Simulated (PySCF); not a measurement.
C₂LaN₂ (charge +1)

The calculation's input:

```
mol = gto.M(atom='''
La     0.00000     0.00000    -0.62225
C      1.97703    -0.00000     0.69896
N      2.98706    -0.00000     1.28654
C     -1.97703     0.00000     0.69896
N     -2.98706     0.00000     1.28654''',
    basis={'La': 'lcecp-1-SVP', 'C': 'def2-SVP', 'N': 'def2-SVP'},
    ecp={'La': 'lcecp-1-SVP'},
    charge=1, spin=0)
mf = dft.RKS(mol, xc='PBE0')
mf.grids.atom_grid = (75, 302)  # f atoms: at least (60, 302), unpruned
mf = mf.density_fit()  # La AutoAux, C def2-universal-JKFIT, N def2-universal-JKFIT
mf.conv_tol = 1e-09; mf.max_cycle = 55
mf.kernel(dm0)
```

Command:

```sh
OMP_NUM_THREADS=2 python run.py
```

Core potentials replace the inner electrons of La.

Level of theory: RKS PBE0, La lcecp-1-SVP with ECP46, C def2-SVP, N def2-SVP; non-relativistic Hamiltonian with scalar-relativistic core potentials where named; density fitting (PySCF).

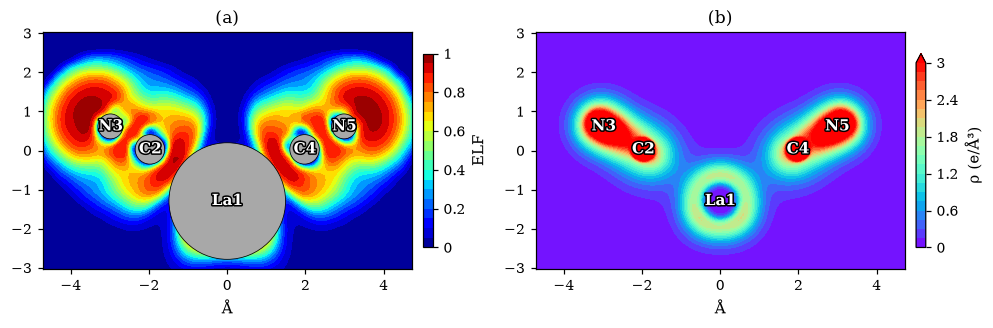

Figure 1. (a) ELF; (b) electron density on the molecular plane. Grey discs cover the atomic cores in the ELF map.

> What do the fields say about this system?

The section cuts through La, C and N sites. C–N (1.17 Å): ρ is about 3.6 e/Å³ halfway; the ELF peaks at about 0.85 between the atoms: a short, multiple covalent bond. C–La (2.38 Å): ρ at the midpoint is about 0.58 e/Å³; the ELF peaks at about 0.95 in the valence shell of C, 0.7 Å from its nucleus, and drops to about 0.40 between the two atoms. The ELF also peaks beside N3 and N5, away from the bonds: lone-pair regions.

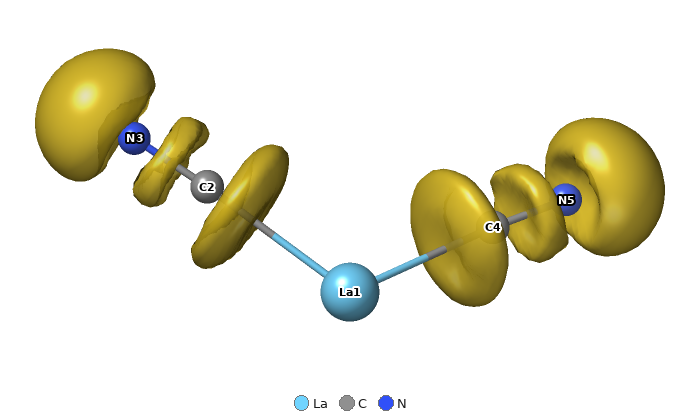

Figure 2. Isosurface of the ELF at 0.8 (yellow), seen at a tilt. Only the valence region is drawn (cores and ρ < 0.01 e/Å³ removed).

> Identify the bonds, lone pairs and shells in this picture.

The surface consists of two regions between bonded C–N atoms (shared pairs), two lobes of the valence shell of C pointing towards La and two lobes on N, pointing away from the bonds (lone pairs).

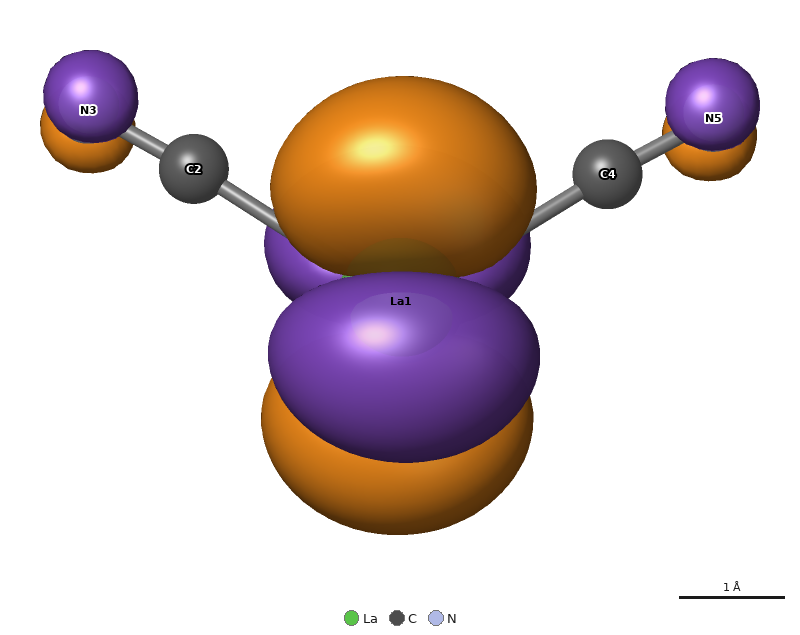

Figure 3. The LUMO at ±0.1 Å⁻³ᐟ² (orange and purple are the two phases), seen at a tilt.

> What is the character of this orbital?

By Hirshfeld shares it lies mainly on La1 (about 90 %). Its energy is −8.28 eV.

Timing: the PySCF run behind this (5 atoms in its input) took 8.7 s on 2 threads of Arm Neoverse V1. The host was shared with other jobs.
